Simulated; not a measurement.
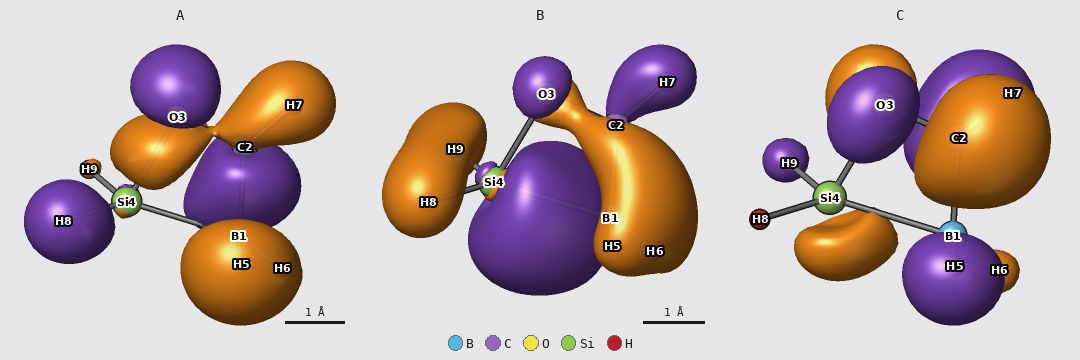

CH5BOSi. Three frontier orbitals at ±0.1 Å⁻³ᐟ² (orange and purple are the two phases), in no order.

Geometry: PBE0-D4/def2-TZVP.

These are results of an electronic-structure code, RKS PBE0-D4/def2-TZVPP, not measurements.

Input

```
crystal:
  periodic: [false, false, false]
  atoms:
    - {symbol: B, position_ang: [-0.606585, 0.740021, 0.456013]}
    - {symbol: C, position_ang: [0.739778, 0.840591, -0.321168]}
    - {symbol: O, position_ang: [1.060302, -0.269637, -0.886432]}
    - {symbol: Si, position_ang: [-0.165005, -1.184207, 0.084031]}
    - {symbol: H, position_ang: [-1.406489, 0.942590, -0.447526]}
    - {symbol: H, position_ang: [-0.822285, 1.360741, 1.454941]}
    - {symbol: H, position_ang: [1.458296, 1.655391, -0.487925]}
    - {symbol: H, position_ang: [-0.863413, -2.119468, -0.840767]}
    - {symbol: H, position_ang: [0.694002, -2.012322, 0.971734]}
basis:
  gaussian: {orbitals: def2-TZVPP}
hamiltonian: {xc: pbe0, dispersion: d4}
output: {orbitals: {seedname: orbitals}}
```

Command:

```sh
dft run in.yaml --threads 2 --pin off --events-out ev --progress --plain --max-ram 4352MiB
```

### Which picture is the HOMO−1, the HOMO and the LUMO?

A is the HOMO−1 (−8.84 eV). It lies mainly on O3 (about 25 %), C2 (about 20 %), B1 (about 20 %), H5 (about 10 %) and Si4 (about 10 %). B is the HOMO (−7.54 eV). It lies mainly on Si4 (about 35 %), B1 (about 30 %) and C2 (about 10 %). C is the LUMO (−2.19 eV). Its weight (Hirshfeld) is mainly on C2 (about 50 %), O3 (about 20 %), B1 (about 10 %), Si4 (about 10 %) and H5 (about 5 %).

### What is the HOMO–LUMO gap?

5.35 eV between the orbital energies.

Time and hardware: the PBE0-D4/def2-TZVPP single point behind this (9 atoms in its input) took 2.6 s of wall time on 2 threads of Intel Xeon 6975P-C. The host was shared, so the time is rough. The program was a development build.
